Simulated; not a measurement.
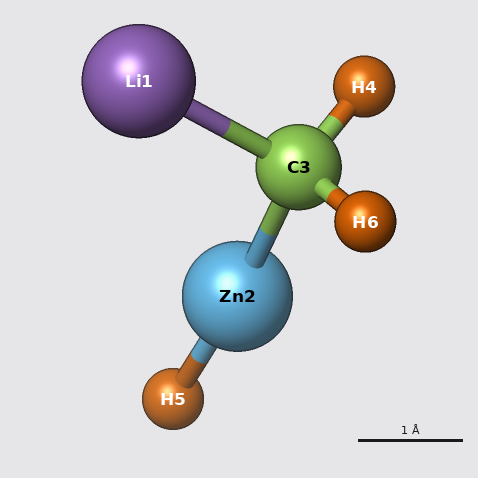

Numbered structure. Computed geometry: PBE-D4/def2-SVP optimisation. No frequency run is at hand to confirm it as a minimum.

Give the bond lengths.

```tsv
bond	length (Å)
Li1–C3	1.968
Zn2–C3	1.904
Zn2–H5	1.566
C3–H4	1.117
C3–H6	1.117
```

The calculation behind this (6 atoms in its input) took 19 s of wall time on 2 threads of AMD EPYC 7R43. The host was shared, so the time is rough. The program was a development build.
